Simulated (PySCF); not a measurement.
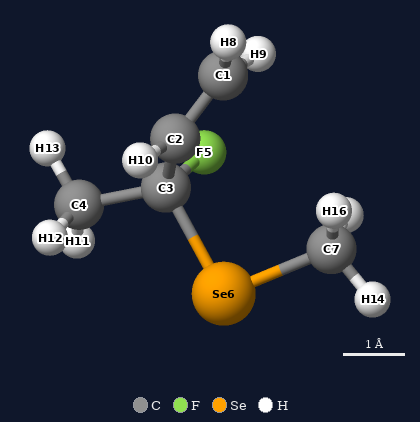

The structure (ball-and-stick view, seen at a tilt; atoms are numbered from 1 in the order of the input). Bond lengths as drawn: C–C 1.32 to 1.52 Å, C–F 1.37 Å, C–H 1.08 to 1.09 Å and C–Se 1.95 to 2.03 Å.

Run report: C₅H₉FSe, excited-state calculation

The run: excited-state calculation of C₅H₉FSe. Method and program: TDDFT PBE0/def2-SVPD, vertical, gas phase, core orbitals frozen in the response (PySCF 2.14.0).

The geometry comes from this level: GFN2-xTB.

Input file:
```
{"job": {"kind": "uv", "xc": "PBE0", "basis": "def2-SVPD", "nstates": 6, "ntriplets": 2}, "charge": 0, "multiplicity": 1}
C     -0.812541     1.444768    -1.211732
C     -0.888452     0.772381    -0.075313
C     -0.409674    -0.620834     0.113194
C     -1.402047    -1.519961     0.825360
F     -0.054444    -1.191555    -1.085579
Se     1.305916    -0.553462     1.197725
C      2.365340     0.428980    -0.109328
H     -1.165150     2.458211    -1.292689
H     -0.413394     0.995992    -2.106206
H     -1.289334     1.218055     0.824904
H     -0.985785    -2.520865     0.925555
H     -1.615946    -1.123328     1.815230
H     -2.324279    -1.576532     0.248693
H      3.371842     0.510140     0.292457
H      2.375559    -0.130461    -1.041262
H      1.934790     1.417414    -0.255277
```

The first line tells a small driver script what to run in PySCF; the rest is the geometry in Å.

Launch command:
```bash
OMP_NUM_THREADS=1 python <driver script> task.json out
```

What the program printed:
```
coarse grid: 60784 points
cycle   1  E = -2696.1446206396  dE = -3.100e-01  |g| = 5.456e-01  |ddm| = 6.237e+00
cycle   2  E = -2696.0998252431  dE =  4.480e-02  |g| = 7.517e-01  |ddm| = 1.863e+00
cycle   3  E = -2696.2046954554  dE = -1.049e-01  |g| = 1.119e-01  |ddm| = 1.077e+00
cycle   4  E = -2696.2074571123  dE = -2.762e-03  |g| = 3.483e-02  |ddm| = 2.780e-01
cycle   5  E = -2696.2077388628  dE = -2.818e-04  |g| = 1.270e-02  |ddm| = 7.066e-02
cycle   6  E = -2696.2077753654  dE = -3.650e-05  |g| = 3.550e-03  |ddm| = 2.215e-02
cycle   7  E = -2696.2077781063  dE = -2.741e-06  |g| = 4.642e-04  |ddm| = 5.818e-03
final grid: 129072 points
cycle   8  E = -2696.2077781121  dE = -7.483e-08  |g| = 4.938e-04  |ddm| = 1.331e-02
cycle   9  E = -2696.2077780710  dE =  4.102e-08  |g| = 6.426e-04  |ddm| = 2.719e-03
cycle  10  E = -2696.2077781744  dE = -1.034e-07  |g| = 9.793e-05  |ddm| = 1.472e-03
cycle  11  E = -2696.2077781769  dE = -2.465e-09  |g| = 1.983e-05  |ddm| = 1.819e-04
cycle  12  E = -2696.2077781770  dE = -7.913e-11  |g| = 4.638e-06  |ddm| = 4.990e-05
```

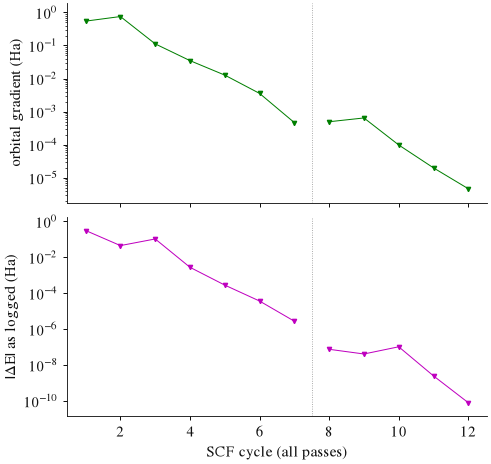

Convergence of the self-consistent field: orbital gradient and size of the energy change against the SCF cycle. The dotted line marks the change from a coarse to the final integration grid. The first 7 cycles use a coarse grid, the final grid takes over at cycle 8, and the field converges after 12 cycles in all.

```
converged SCF energy = -2696.2077781770

Static polarisability (au): isotropic 92.813, principal 74.730 97.589 106.121

Singlet excitations
state   eV       nm        f      main configurations
  1   4.3461    285.3   0.01272   H->L 0.92
  2   5.2825    234.7   0.01779   H->L+1 0.91
  3   5.8412    212.3   0.03150   H->L+2 0.93
  4   6.0652    204.4   0.01335   H->L+3 0.81, H-1->L 0.10
  5   6.3994    193.7   0.35697   H-1->L 0.72, H->L+3 0.09
  6   6.5363    189.7   0.01164   H->L+4 0.86

Triplet excitations (Tamm-Dancoff, eV): 3.7708 4.3242
```

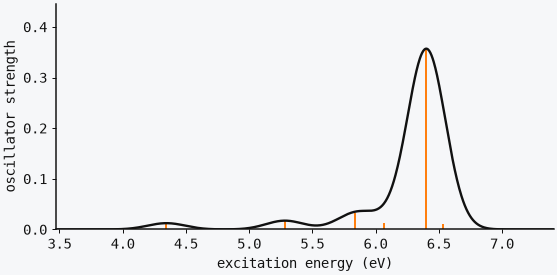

Computed excitations as sticks (degenerate states added up, dark ones marked on the axis), with a Gaussian envelope of 0.35 eV full width at half maximum, scaled to the tallest. Of the 6 states the lowest lies at 4.35 eV (f = 0.013); the strongest line is at 6.40 eV, or 194 nm (f = 0.357).

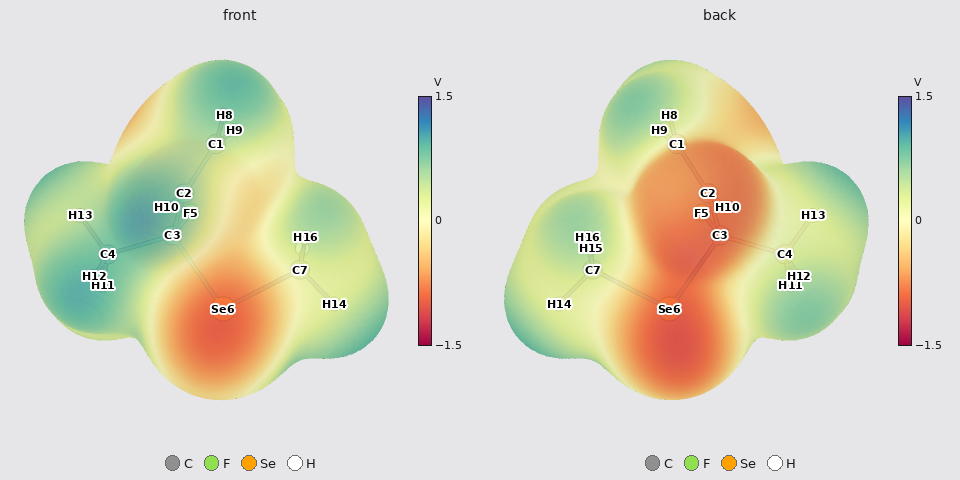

The electrostatic potential painted on the density surface at 0.002 e/bohr³, seen at a tilt and from behind; the colour scale runs from red (negative) to blue (positive). Its dipole moment is 1.29 D.

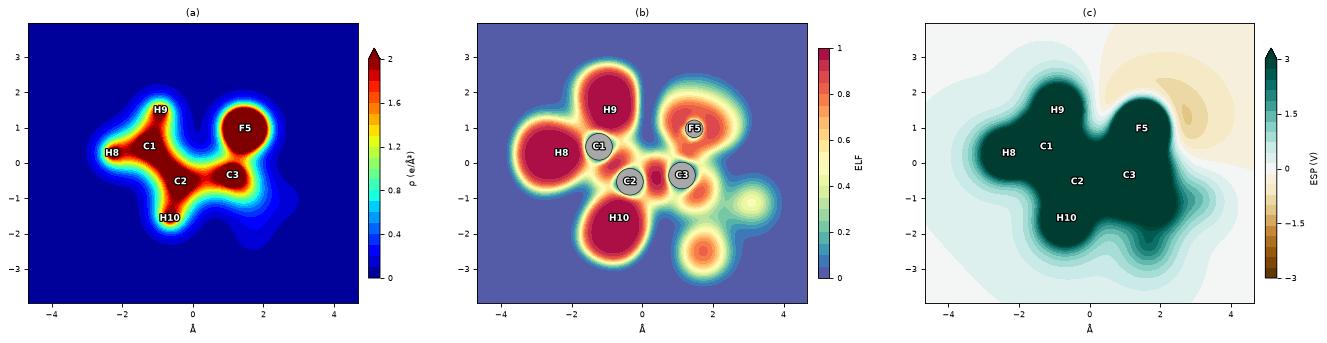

(a) electron density; (b) ELF; (c) molecular electrostatic potential on the plane of atoms C2, C1 and H9. Grey discs, where drawn, cover atomic cores. The section cuts through C, F and H sites. C–C (1.32 Å): ρ is about 2.3 e/Å³ halfway; the ELF peaks at about 0.95 between the atoms; a multiple bond by its length, whose ELF region spreads away from the axis. C–C (1.49 Å): ρ is about 1.8 e/Å³ halfway; the ELF peaks at about 0.95 between the atoms (a covalent bond).

Key numbers:

- outcome: converged
- total energy: −2696.207778 hartree
- HOMO: −6.28 eV
- LUMO: −0.59 eV
- dipole moment: 1.29 D
- mean polarisability: 92.81 a.u.
- lowest singlet excitation: 4.35 eV
- hardware: 1 CPU thread, shared host
- wall time: 62 s
- peak memory: 0.98 GiB

Notes:

Spin–orbit coupling is left out, which matters for the heavy atoms.

Hardware: one thread of Arm Neoverse V1. The machine was shared with other jobs.
